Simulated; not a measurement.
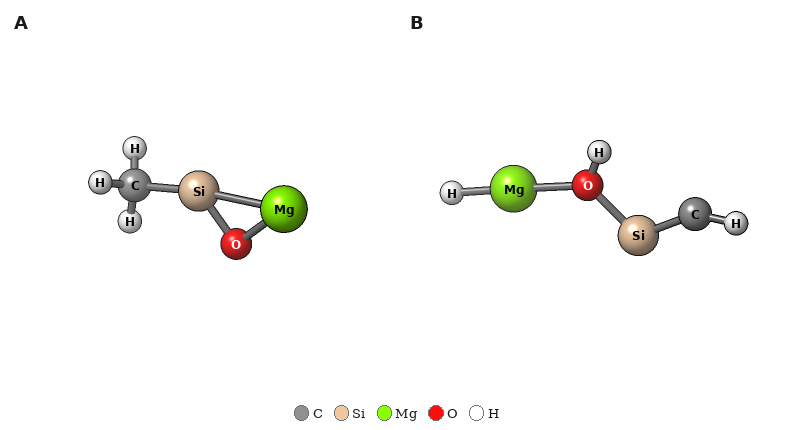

2 stationary structures of one formula. The species has charge +1 and is a spin singlet. Geometries: PBE0-D4/def2-TZVP. Electronic energies: RHF-CCSD(T) (frozen core)/def2-TZVPP, without zero-point energy. No frequency run is at hand to confirm each as a minimum. Each is one conformer, not always the lowest.

Which structure is the most stable?

Answer. A is lowest; B lies 363.4 kJ/mol above it (Cs).

Time and hardware: of two timed runs behind this (CCSD(T)/def2-TZVPP; inputs of 7 atoms), the shorter took 62 s of wall time and the longer 69 s, on 2 threads of Arm Neoverse V1. The hosts were shared, and the program was a development build.
